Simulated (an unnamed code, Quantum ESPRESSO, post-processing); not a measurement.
# Gate doping of 1T-MgBr2, 1 layer, part 4 of 7

How rigid are the bands of 1T-MgBr2, 1 layer under field-effect doping?

Quantum ESPRESSO 7.5; plane-wave DFT, PBE, GBRV ultrasoft pseudopotentials; geometry by the unnamed code with PAW datasets.

So far. Step 3 (Ground state: neutral sheet, no gate): The run needed 11 iterations to bring the estimated error under 1e-07 Ry. Step 6 (Bands along a path: neutral sheet, no gate): Along this path the valence top lies at Γ and the conduction bottom at Γ.

### 7. Self-consistent run: charge 0.0261 e against a gate

gate = .true. adds a charged plate at zgate that balances tot_charge; a barrier (block_1 to block_2, block_height) keeps the electrons off it, and dipfield leaves the far side free of field. Negative tot_charge adds electrons. The total energies that the log prints beside a gate are not used here.

g1.in

```
&control
  prefix = 'g1'
  outdir = './out'
  pseudo_dir = './pseudo'
  calculation = 'scf'
  tprnfor = .true.
  tefield = .true.
  dipfield = .true.
  gate = .true.
/
&system
  ibrav = 0
  nat = 3
  ntyp = 2
  ecutwfc = 40
  ecutrho = 200
  occupations = 'smearing'
  smearing = 'fd'
  degauss = 0.004
  edir = 3
  emaxpos = 0.224965
  eopreg = 0.01
  eamp = 0.0
  zgate = 0.236965
  block = .true.
  block_1 = 0.155253
  block_2 = 0.318677
  block_height = 2.0
  tot_charge = 0.0261
  nbnd = 18
/
&electrons
  conv_thr = 1e-07
  mixing_beta = 0.4
  electron_maxstep = 120
  mixing_mode = 'local-TF'
  startingpot = 'file'
/
ATOMIC_SPECIES
  Br  79.9040  br_pbe_v1.4.uspp.F.UPF
  Mg  24.3050  mg_pbe_v1.4.uspp.F.UPF
CELL_PARAMETERS angstrom
  3.88116207667494 0.00000000000000 0.00000000000000
  -1.94058103833747 3.36118495460527 -0.00000000000000
  0.00000000000000 0.00000000000000 24.47621236300000
ATOMIC_POSITIONS crystal
  Br  0.666666666667 0.333333333333 0.438425020650
  Mg  0.000000000000 -0.000000000000 0.500000197137
  Br  0.333333333333 0.666666666667 0.561574782213
K_POINTS automatic
  12 12 1 0 0 0
```

Command:

```console
$ cp -r out/g0.save out/g1.save
$ OMP_NUM_THREADS=1 mpirun -n 4 pw.x -nk 4 -in g1.in > g1.out
```

The log of the run:

```text
[banner, memory and clock lines left out]
Program PWSCF v.7.5 starts
[citation notice left out]

[...]
Message from routine setup:
[...]
bravais-lattice index     =            0
     lattice parameter (alat)  =       7.3343  a.u.
     unit-cell volume          =    2154.7406 (a.u.)^3
     number of atoms/cell      =            3
     number of atomic types    =            2
     number of electrons       =        23.97
     number of Kohn-Sham states=           18
     kinetic-energy cutoff     =      40.0000  Ry
     charge density cutoff     =     200.0000  Ry
     scf convergence threshold =      1.0E-07
     mixing beta               =       0.4000
     number of iterations used =            8  local-TF  mixing
     Exchange-correlation=  SLA  PW   PBX  PBC
                           (   1   4   3   4   0   0   0)

[...]
PseudoPot. # 1 for Br read from file:
     ./pseudo/br_pbe_v1.4.uspp.F.UPF
     Pseudo is Ultrasoft + core correction, Zval =  7.0
     Generated by new atomic code, or converted to UPF format
     Using radial grid of  879 points,  6 beta functions with:
                l(1) =   0
                l(2) =   0
                l(3) =   1
                l(4) =   1
                l(5) =   2
                l(6) =   2
     Q(r) pseudized with  8 coefficients,  rinner =    1.100   1.100   1.100
                                                       1.100   1.100

     PseudoPot. # 2 for Mg read from file:
     ./pseudo/mg_pbe_v1.4.uspp.F.UPF
     Pseudo is Ultrasoft, Zval = 10.0
     Generated by new atomic code, or converted to UPF format
     Using radial grid of  821 points,  7 beta functions with:
                l(1) =   0
                l(2) =   0
                l(3) =   0
                l(4) =   1
                l(5) =   1
                l(6) =   2
                l(7) =   2
     Q(r) pseudized with  8 coefficients,  rinner =    1.200   1.200   1.200
                                                       1.200   1.200

     atomic species   valence    mass     pseudopotential
     Br                7.00    79.90400     Br( 1.00)
     Mg               10.00    24.30500     Mg( 1.00)

      6 Sym. Ops. (no inversion) found

                                    s                        frac. trans.

      isym =  1     identity

 cryst.   s( 1) = (     1          0          0      )
                  (     0          1          0      )
                  (     0          0          1      )

 cart.    s( 1) = (  1.0000000  0.0000000  0.0000000 )
                  (  0.0000000  1.0000000  0.0000000 )
                  (  0.0000000  0.0000000  1.0000000 )

      isym =  2     120 deg rotation - cryst. axis [0,0,1]

 cryst.   s( 2) = (     0          1          0      )
                  (    -1         -1          0      )
                  (     0          0          1      )

 cart.    s( 2) = ( -0.5000000 -0.8660254  0.0000000 )
                  (  0.8660254 -0.5000000  0.0000000 )
                  (  0.0000000  0.0000000  1.0000000 )

      isym =  3     120 deg rotation - cryst. axis [0,0,-1]

 cryst.   s( 3) = (    -1         -1          0      )
                  (     1          0          0      )
                  (     0          0          1      )

 cart.    s( 3) = ( -0.5000000  0.8660254  0.0000000 )
                  ( -0.8660254 -0.5000000  0.0000000 )
                  (  0.0000000  0.0000000  1.0000000 )

      isym =  4     inv. 180 deg rotation - cart. axis [1,0,0]

 cryst.   s( 4) = (    -1          0          0      )
                  (     1          1          0      )
                  (     0          0          1      )

 cart.    s( 4) = ( -1.0000000  0.0000000  0.0000000 )
                  (  0.0000000  1.0000000  0.0000000 )
                  (  0.0000000  0.0000000  1.0000000 )

      isym =  5     inv. 180 deg rotation - cryst. axis [0,1,0]

 cryst.   s( 5) = (     1          1          0      )
                  (     0         -1          0      )
                  (     0          0          1      )

 cart.    s( 5) = (  0.5000000  0.8660254  0.0000000 )
                  (  0.8660254 -0.5000000  0.0000000 )
                  (  0.0000000  0.0000000  1.0000000 )

      isym =  6     inv. 180 deg rotation - cryst. axis [1,1,0]

 cryst.   s( 6) = (     0         -1          0      )
                  (    -1          0          0      )
                  (     0          0          1      )

 cart.    s( 6) = (  0.5000000 -0.8660254  0.0000000 )
                  ( -0.8660254 -0.5000000  0.0000000 )
                  (  0.0000000  0.0000000  1.0000000 )

[...]
number of k points=    19  Fermi-Dirac smearing, width (Ry)=  0.0040
[...]
Dense  grid:   103157 G-vectors     FFT dimensions: (  36,  36, 216)

     Smooth grid:    73681 G-vectors     FFT dimensions: (  30,  30, 192)

     Adding charged plate to compensate the charge of the system - add_gatefield
     see PRB 89, 245406 (2014), works only for 2D systems perpendicular to z
                                i.e. 3rd lattice vector is (0,0,c)

        prefactor of the potential in [Ha a.u.]:     0.003520
               position of the gate within cell:     0.23697
         ion-gate + gate-gate contribution to the total energy:     1.499133
                         gate-gate contribution:     0.000708

[...]
negative rho (up, down):  2.449E-04 0.000E+00

[...]
Dipole                0.1638 Ry au,          0.4163 Debye
[...]
total energy              =    -218.03091855 Ry
     estimated scf accuracy    <       0.00004701 Ry

     iteration #  6     ecut=    40.00 Ry     beta= 0.40
[...]
[...]
------------------
[...]
negative rho (up, down):  2.157E-05 0.000E+00

[...]
Dipole                0.1671 Ry au,          0.4249 Debye
[...]
total energy              =    -218.03093550 Ry
     estimated scf accuracy    <       0.00003017 Ry

[...]
iteration #  9     ecut=    40.00 Ry     beta= 0.40
[...]
[...]
------------------
[...]
negative rho (up, down):  1.176E-04 0.000E+00

[...]
Dipole                0.1997 Ry au,          0.5075 Debye
[...]
total energy              =    -218.03093801 Ry
     estimated scf accuracy    <       0.00000178 Ry

     iteration # 10     ecut=    40.00 Ry     beta= 0.40
[...]
[...]
------------------
[...]
negative rho (up, down):  8.676E-05 0.000E+00

[...]
Dipole                0.2006 Ry au,          0.5099 Debye
[...]
total energy              =    -218.03093836 Ry
     estimated scf accuracy    <       0.00000039 Ry

     iteration # 11     ecut=    40.00 Ry     beta= 0.40
[...]
[...]
------------------
[...]
negative rho (up, down):  9.246E-05 0.000E+00

[...]
Dipole                0.2008 Ry au,          0.5105 Debye
[...]
total energy              =    -218.03093835 Ry
     estimated scf accuracy    <       0.00000011 Ry

     iteration # 12     ecut=    40.00 Ry     beta= 0.40
[...]
[...]
------------------
[...]
negative rho (up, down):  8.906E-05 0.000E+00

[...]
Dipole                0.2009 Ry au,          0.5106 Debye
[...]
End of self-consistent calculation

          k = 0.0000 0.0000 0.0000 (  9303 PWs)   bands (ev):

   -79.3050 -46.0701 -46.0663 -46.0663 -18.5408 -18.0392  -7.7525  -5.4425
    -5.3871  -5.3871  -5.0612  -5.0612  -0.2345   0.9955   1.9760   2.4203
     3.2397   3.8367

     occupation numbers
     1.0000   1.0000   1.0000   1.0000   1.0000   1.0000   1.0000   0.9998
     0.9995   0.9995   0.8283   0.8283   0.0000   0.0000   0.0000   0.0000
     0.0000   0.0000

          k = 0.0000 0.0962 0.0000 (  9261 PWs)   bands (ev):

   -79.3050 -46.0701 -46.0665 -46.0664 -18.5111 -18.0235  -7.7250  -5.7134
    -5.4527  -5.3483  -5.2539  -5.0790   0.0300   1.2696   2.0542   2.4971
     3.2754   3.5334

     occupation numbers
     1.0000   1.0000   1.0000   1.0000   1.0000   1.0000   1.0000   1.0000
     0.9998   0.9989   0.9940   0.8699   0.0000   0.0000   0.0000   0.0000
     0.0000   0.0000

[...]
the Fermi energy is    -4.9756 ev

!    total energy              =    -218.03093840 Ry
     estimated scf accuracy    <       0.00000001 Ry
     smearing contrib. (-TS)   =      -0.00040135 Ry
     internal energy E=F+TS    =    -218.03053704 Ry

     The total energy is F=E-TS. E is the sum of the following terms:
     one-electron contribution =    -918.62629744 Ry
     hartree contribution      =     456.37437518 Ry
     xc contribution           =     -69.24636857 Ry
     ewald contribution        =     311.96838517 Ry
     electric field correction =       0.00023539 Ry
     gate field correction     =       1.49913323 Ry

     convergence has been achieved in  12 iterations

     negative rho (up, down):  8.906E-05 0.000E+00

     Forces acting on atoms (cartesian axes, Ry/au):

     atom    1 type  1   force =     0.00000000   -0.00000000    0.00115229
     atom    2 type  2   force =     0.00000000   -0.00000000   -0.00264406
     atom    3 type  1   force =     0.00000000    0.00000000    0.00149177
     The non-local contrib.  to forces
     atom    1 type  1   force =     0.00000000    0.00000000   -0.00394148
     atom    2 type  2   force =     0.00000000    0.00000000    0.01158778
     atom    3 type  1   force =     0.00000000    0.00000000    0.00104689
     The ionic contribution  to forces
     atom    1 type  1   force =    -0.00000000    0.00000000  -23.61455677
     atom    2 type  2   force =     0.00000000   -0.00000000    0.00004250
     atom    3 type  1   force =     0.00000000   -0.00000000   23.61451426
     The local contribution  to forces
     atom    1 type  1   force =    -0.00000000    0.00000000   23.68573180
     atom    2 type  2   force =     0.00000000    0.00000000    0.04291421
     atom    3 type  1   force =     0.00000000   -0.00000000  -23.59831668
     The core correction contribution to forces
     atom    1 type  1   force =     0.00000000   -0.00000000   -0.01991667
     atom    2 type  2   force =     0.00000000    0.00000000    0.00000000
     atom    3 type  1   force =    -0.00000000    0.00000000    0.01802487
     The Hubbard contrib.    to forces
     atom    1 type  1   force =     0.00000000    0.00000000    0.00000000
     atom    2 type  2   force =     0.00000000    0.00000000    0.00000000
     atom    3 type  1   force =     0.00000000    0.00000000    0.00000000
     The SCF correction term to forces
     atom    1 type  1   force =    -0.00000000   -0.00000000   -0.00014793
     atom    2 type  2   force =    -0.00000001    0.00000001   -0.00020122
     atom    3 type  1   force =     0.00000000    0.00000000    0.00010073

     Gate contribution to forces:
     atom    1 type  1   force =     0.00000000   -0.00000000   -0.02942585
     atom    2 type  2   force =     0.00000000   -0.00000000   -0.03336663
     atom    3 type  1   force =     0.00000000   -0.00000000   -0.01728749

     Total force =     0.003247     Total SCF correction =     0.000269

[...]
```

Hardware: 4 MPI ranks of Arm Neoverse V2, shared host.

Read from the output:

| Property | Result |
| --- | --- |
| Fermi energy | -4.976 eV |

The run needed 12 iterations to bring the estimated error under 1e-07 Ry.

### 8. Valence density

g1.rho.in

```
&inputpp
  prefix = 'g1'
  outdir = './out'
  filplot = 'g1.rho.dat'
  plot_num = 0
/
```

Command:

```console
$ OMP_NUM_THREADS=1 mpirun -n 4 pp.x -in g1.rho.in > g1.rho.out
```

Read from the output:

- electrons by integration: 23.97 e

The density integrates to 23.974 electrons, as the 23.97 of the input ask.

### 9. Potential by pp.x

The potential should show the barrier, the kink at the plate, the step of the dipole correction and a flat far side.

g1.pot.in

```
&inputpp
  prefix = 'g1'
  outdir = './out'
  filplot = 'g1.pot.dat'
  plot_num = 11
/
```

Command:

```console
$ OMP_NUM_THREADS=1 mpirun -n 4 pp.x -in g1.pot.in > g1.pot.out
```

The log of the run:

```text
[banner, memory and clock lines left out]
Program POST-PROC v.7.5 starts
[citation notice left out]

[...]
./out/g1.save/

[...]
negative rho (up, down):  8.906E-05 0.000E+00

     Adding external electric field

     Computed dipole along edir(3) :
        Dipole                0.2009 Ry au,          0.5106 Debye
        Dipole field          0.0012 Ry au,

        Potential amp.       -0.1073 Ry
        Total length         45.7908 bohr

     Calling punch_plot, plot_num =  11

     Adding external electric field

     Computed dipole along edir(3) :
        Dipole                0.2009 Ry au,          0.5106 Debye
        Dipole field          0.0012 Ry au,

        Potential amp.       -0.1073 Ry
        Total length         45.7908 bohr

     Writing data to file  g1.pot.dat
     Message from routine chdens:
     namelist plot not found or invalid, exiting
```

The potential energy, planar mean oscillates, so the rows of the table below give means over windows of 2 Å about each position, cut where the curve ends. Its maxima inside the range that stand out by 2 % of the span (Å: eV): 5.8: 36.0, 10.8: 9.11, 13.7: 9.03. Its minima: 10.2: 1.72, 12.2: -4.53, 14.3: 1.60.

Electrostatic potential energy of an electron, with the sawtooth; zero at the Fermi level. Table of potential energy, planar mean by z; means over each step:

| z (Å) | potential energy, planar mean (eV) |
| --- | --- |
| 0 | 7.29 |
| 2 | 7.29 |
| 4 | 22.0 |
| 6 | 35.4 |
| 8 | 17.1 |
| 10 | 5.89 |
| 12 | -1.60 |
| 14 | 4.21 |
| 16 | 7.17 |
| 18 | 7.29 |
| 20 | 7.29 |
| 22 | 7.29 |
| 24 | 7.29 |

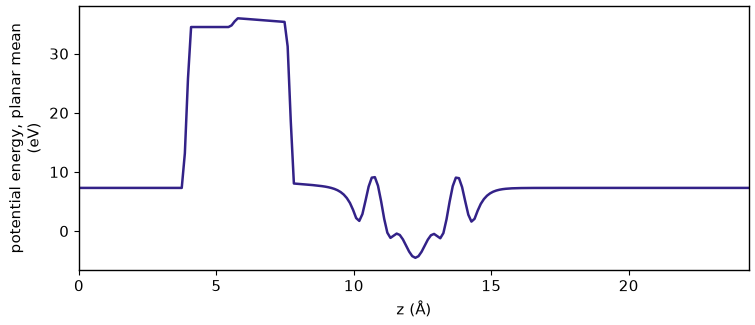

Potential energy, planar mean, plotted against z.

### 10. Induced charge

Planar mean against z:

| z (Å) | planar mean (e/Å³) |
| --- | --- |
| 5 | -3.3e-8 |
| 6 | -7.2e-7 |
| 7 | -1.6e-5 |
| 8 | -1.3e-4 |
| 9 | -5.4e-4 |
| 10 | -9.4e-4 |
| 11 | -4.6e-4 |
| 12 | 3.6e-4 |
| 13 | -2.4e-4 |
| 14 | -1.7e-4 |
| 15 | 5.1e-5 |
| 16 | 5.7e-6 |
| 17 | 4.4e-7 |
| 18 | 3.1e-8 |

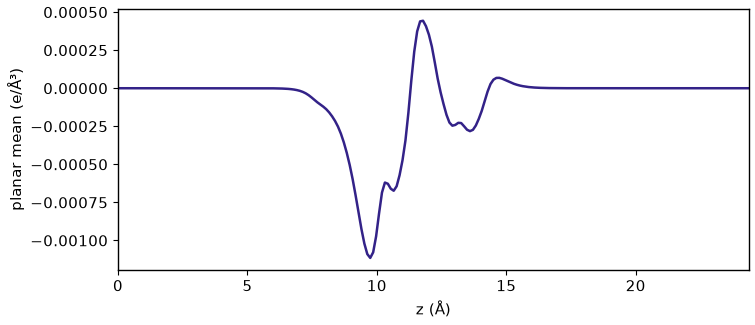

Planar mean against z.

The running integral, electrons below z by z:

| z (Å) | running integral, electrons below z (e/Å²) |
| --- | --- |
| 5.0 | -1.3e-8 |
| 7.5 | -2.7e-5 |
| 10.0 | -0.00132 |
| 12.5 | -0.00170 |
| 15.0 | -0.00202 |
| 17.5 | -0.00200 |
| 20.0 | -0.00200 |
| 22.5 | -0.00200 |

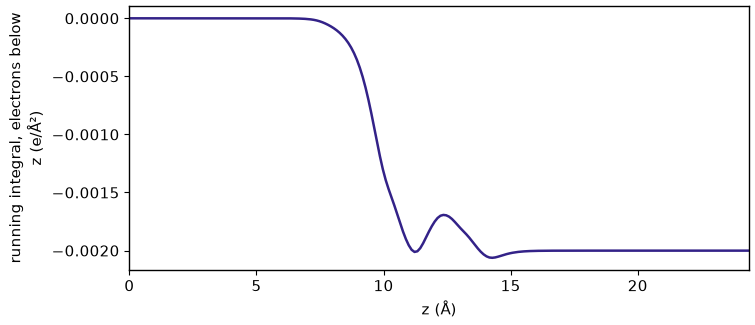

Running integral, electrons below z against z.

### 11. SCF with pw.x: charge 0.0782 e against a gate

g2.in is the input of step 7 with these lines changed:

```diff
@@ -1,3 +1,3 @@
 &control
-  prefix = 'g1'
+  prefix = 'g2'
   outdir = './out'
@@ -28,3 +28,3 @@
   block_height = 2.0
-  tot_charge = 0.0261
+  tot_charge = 0.0782
   nbnd = 18
```

Command:

```console
$ cp -r out/g1.save out/g2.save
$ OMP_NUM_THREADS=1 mpirun -n 4 pw.x -nk 4 -in g2.in > g2.out
```

The log of the run:

```text
[banner, memory and clock lines left out]
Program PWSCF v.7.5 starts
[...]
Message from routine setup:
[...]
number of electrons       =        23.92
     number of Kohn-Sham states=           18
     kinetic-energy cutoff     =      40.0000  Ry
     charge density cutoff     =     200.0000  Ry
[...]
number of k points=    19  Fermi-Dirac smearing, width (Ry)=  0.0040
[...]
Dense  grid:   103157 G-vectors     FFT dimensions: (  36,  36, 216)
[...]
The initial density is read from file :
[...]
negative rho (up, down):  8.887E-05 0.000E+00
[...]
Starting wfcs are   13 randomized atomic wfcs +    5 random wfcs
[...]
negative rho (up, down):  1.576E-04 0.000E+00
[...]
estimated scf accuracy    <       0.03197081 Ry
[...]
negative rho (up, down):  1.597E-03 0.000E+00
[...]
estimated scf accuracy    <       0.02190442 Ry
[...]
negative rho (up, down):  2.102E-03 0.000E+00
[...]
estimated scf accuracy    <       0.00264461 Ry
[...]
negative rho (up, down):  2.063E-03 0.000E+00
[...]
estimated scf accuracy    <       0.00047983 Ry
[...]
negative rho (up, down):  1.407E-03 0.000E+00
[...]
estimated scf accuracy    <       0.00015523 Ry
[...]
negative rho (up, down):  5.845E-04 0.000E+00
[...]
estimated scf accuracy    <       0.00011011 Ry
[...]
negative rho (up, down):  8.890E-08 0.000E+00
[...]
estimated scf accuracy    <       0.00007865 Ry
[...]
negative rho (up, down):  8.696E-04 0.000E+00
[...]
estimated scf accuracy    <       0.00003922 Ry
[...]
negative rho (up, down):  2.818E-04 0.000E+00
[...]
estimated scf accuracy    <       0.00002050 Ry
[...]
negative rho (up, down):  2.707E-04 0.000E+00
[...]
estimated scf accuracy    <       0.00000422 Ry
[...]
negative rho (up, down):  1.289E-04 0.000E+00
[...]
estimated scf accuracy    <       0.00000241 Ry
[...]
negative rho (up, down):  9.897E-05 0.000E+00
[...]
estimated scf accuracy    <       0.00000032 Ry
[...]
negative rho (up, down):  8.370E-05 0.000E+00
[...]
Total length         45.7908 bohr
[...]
estimated scf accuracy    <       0.00000012 Ry
[...]
negative rho (up, down):  8.993E-05 0.000E+00
[...]
Computed dipole along edir(3) :
[...]
Dipole                0.6139 Ry au,          1.5603 Debye
        Dipole field          0.0036 Ry au,
        Potential amp.       -0.3279 Ry
        Total length         45.7908 bohr
[...]
the Fermi energy is    -5.2755 ev
!    total energy              =    -215.38572511 Ry
     estimated scf accuracy    <          8.4E-09 Ry
     smearing contrib. (-TS)   =      -0.00092422 Ry
     internal energy E=F+TS    =    -215.38480089 Ry
[...]
one-electron contribution =    -917.74005426 Ry
     hartree contribution      =     455.09527185 Ry
     xc contribution           =     -69.21072925 Ry
     ewald contribution        =     311.96838517 Ry
     electric field correction =       0.00219757 Ry
     gate field correction     =       4.50012803 Ry
     convergence has been achieved in  14 iterations
     negative rho (up, down):  8.993E-05 0.000E+00
[...]
Total force =     0.006076     Total SCF correction =     0.000040
[...]
```

This step gave:

```
Fermi energy : -5.276 eV
```

[end of part 4 of 7]

[Logs are printed without paths, hosts, clocks, repeated set-up lines and the standing remarks that a program may print on its own settings, such as how far it seeks lower states.]

[Hosts, paths, dates, database ids (printed as entryN), source tags and the programs' standing remarks are cut or masked in the printed files.]

[Maps of the electrostatic potential energy from the unnamed code leave out the sawtooth potential of an applied field or a dipole correction, so their vacuum need not be flat; planar profiles and work functions include it.]
